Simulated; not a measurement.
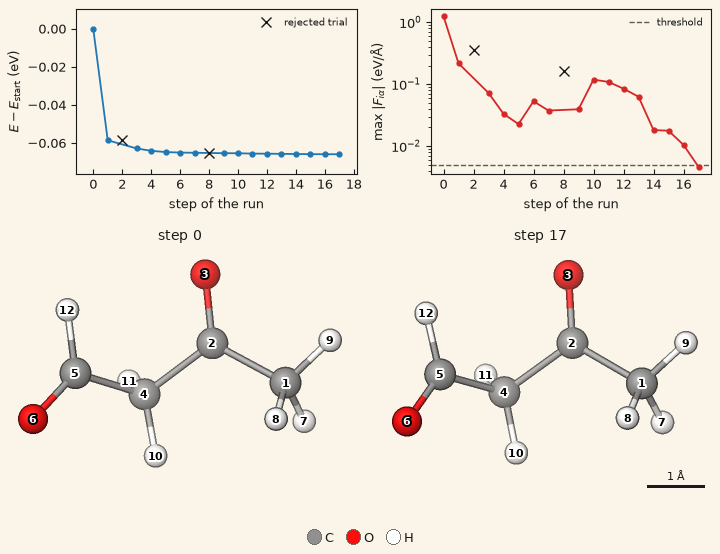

First and last geometry of a relaxation of C₄H₆O₂, with the history of the run. The picture is a ball-and-stick view, seen face on.

The start comes from PBE-D4/def2-SVP.

Theory: RKS PBE0-D4/def2-TZVP.

Input
```yaml
crystal:
  periodic: [false, false, false]
  atoms:
    - {symbol: C, position_ang: [-0.936776, -1.376607, 0.662153]}
    - {symbol: C, position_ang: [-0.434169, 0.049987, 0.636185]}
    - {symbol: O, position_ang: [-1.025609, 0.976646, 1.166012]}
    - {symbol: C, position_ang: [0.864349, 0.311095, -0.135802]}
    - {symbol: C, position_ang: [0.676140, 1.415327, -1.170435]}
    - {symbol: O, position_ang: [1.134298, 1.381629, -2.291442]}
    - {symbol: H, position_ang: [-0.168264, -2.050992, 1.094803]}
    - {symbol: H, position_ang: [-1.116367, -1.731062, -0.375179]}
    - {symbol: H, position_ang: [-1.871186, -1.440015, 1.248827]}
    - {symbol: H, position_ang: [1.305217, -0.581898, -0.618496]}
    - {symbol: H, position_ang: [1.591198, 0.708771, 0.608103]}
    - {symbol: H, position_ang: [0.058169, 2.281818, -0.790828]}
basis:
  gaussian: {orbitals: def2-TZVP}
hamiltonian: {xc: pbe0, dispersion: d4}
relax: {f_tol: 0.005, max_steps: 150}
```

What do the curves and the structures tell?

It converged. The energy falls by 0.066 eV in 15 accepted moves (17 points after the start). The largest force component goes from 1.2 to 0.0046 eV/Å. The line search rejected the trial steps at points 2, 8 of the run, counted from 0. The atom that moves furthest after the best rigid fit is O6 (0.30 Å). Largest moves by element: O 0.30 Å, H 0.15 Å, C 0.09 Å. Some distances before and after: C5–H12 1.130 → 1.108 Å, C4–H11 1.113 → 1.096 Å, C1–H7 1.110 → 1.094 Å, C2–O3 1.220 → 1.205 Å.

| step | E − E(0), eV | largest force component, eV/Å | note |
| --- | --- | --- | --- |
| 0 | 0.0000 | 1.2490 |  |
| 1 | -0.0585 | 0.2168 |  |
| 2 | -0.0583 | 0.3587 | rejected |
| 3 | -0.0628 | 0.0723 |  |
| 4 | -0.0640 | 0.0332 |  |
| 5 | -0.0647 | 0.0227 |  |
| 6 | -0.0650 | 0.0529 |  |
| 7 | -0.0651 | 0.0375 |  |
| 8 | -0.0650 | 0.1644 | rejected |
| 9 | -0.0653 | 0.0393 |  |
| 10 | -0.0653 | 0.1184 |  |
| 11 | -0.0655 | 0.1089 |  |
| 12 | -0.0656 | 0.0846 |  |
| 13 | -0.0656 | 0.0628 |  |
| 14 | -0.0657 | 0.0182 |  |
| 15 | -0.0658 | 0.0177 |  |
| 16 | -0.0658 | 0.0105 |  |
| 17 | -0.0659 | 0.0046 |  |

Run time: a run of the PBE0-D4/def2-TZVP relaxation behind this (12 atoms in its input) took 37 s of wall time on 4 threads of Intel Xeon 6975P-C. Command: `dft run in.yaml --threads 4 --pin off --events-out ev --progress --plain --max-ram 10444MiB`. The host was shared with other jobs. The program was a development build.
